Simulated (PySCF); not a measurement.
C₂H₁₀O₂Si₃ (SMILES C[Si]([SiH3])([SiH3])OC=O)

Input

```
{"job": {"kind": "uv", "xc": "PBE0", "basis": "def2-SVPD", "nstates": 8, "ntriplets": 3}, "charge": 0, "multiplicity": 1}
C      0.141053     0.322925     2.078593
Si    -0.176816    -0.043514     0.224167
Si    -1.437682    -1.990995     0.004310
Si    -0.442982     1.884587    -1.063964
O      1.374047    -0.691211    -0.205275
C      2.101600    -0.229703    -1.164262
O      1.828055     0.694909    -1.883007
H      0.541885    -0.545118     2.597494
H      0.845326     1.140449     2.219569
H     -0.784743     0.602852     2.572714
H     -0.951937    -3.150009     0.764918
H     -1.533341    -2.447689    -1.388044
H     -2.807116    -1.745837     0.467338
H     -1.685180     2.527503    -0.583450
H      0.605564     2.891235    -0.902271
H     -0.671639     1.585676    -2.475000
H      3.046908    -0.794030    -1.273739
```

Launched as:

```sh
OMP_NUM_THREADS=1 python probes_run.py task.json out
```

Geometry: GFN2-xTB.

Computed with PBE0/def2-SVPD, SCF density, gas phase in PySCF.

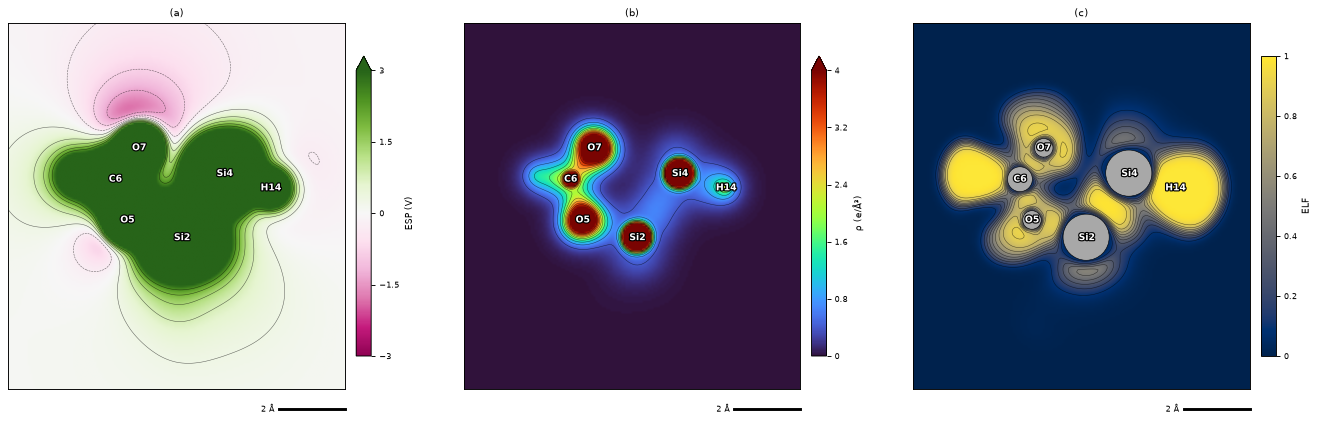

Figure 1. (a) electrostatic potential; (b) total electron density; (c) ELF on the plane of atoms Si2, Si4 and H14. Grey discs cover the atomic cores in the ELF map.

What does the map show?

- The section cuts through Si, O, C and H sites.
- C–O (1.20 Å): the density is about 3.4 e/Å³ at the midpoint; the ELF peaks at about 0.85 between the atoms (a short, multiple covalent bond).
- Si–O (1.73 Å): ρ at the midpoint is about 0.91 e/Å³; the ELF peaks at about 0.90 between the atoms: a shared but strongly polarised pair.
- Si–Si (2.33 Å): ρ is about 0.65 e/Å³ halfway; the ELF peaks at about 1 between the atoms: localised, covalent bonding.
- C–O (1.29 Å): ρ at the midpoint is about 2.7 e/Å³; the ELF peaks at about 0.90 between the atoms; a polar covalent bond.
- Si–H (1.48 Å): ρ at the midpoint is about 0.76 e/Å³; the ELF climbs to about 1 towards the hydrogen, as it does in any bond to H.
- The ELF also peaks beside O5 and O7, away from the bonds: lone-pair regions.
- In this plane, outside the dense part of the molecule, the potential is most negative (−1.8 V) near O7.

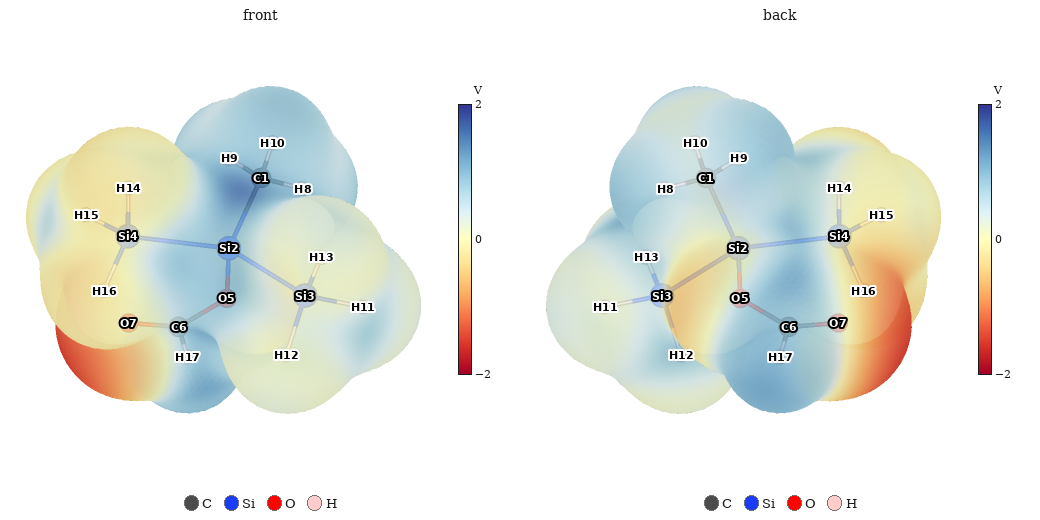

Figure 2. The molecular electrostatic potential painted on the density surface at 0.002 e/bohr³, seen from the front and from behind; the colour scale runs from red (negative) to blue (positive).

Which sites attract a positive test charge, and which a negative one?

A positive charge is drawn to the negative regions and a negative charge to the positive ones. The most negative region (about −1.5 V) lies over O7, the most positive (about +1.4 V) over Si2. O7 is a likely acceptor of a hydrogen bond.

How polar is the molecule by this calculation?

Its dipole moment is 2.22 D.

The TDDFT PBE0/def2-SVPD run behind this (17 atoms in its input) took 58 s on one thread of Arm Neoverse V1, with a peak memory of 1 GiB. The host was shared, so the time is rough.
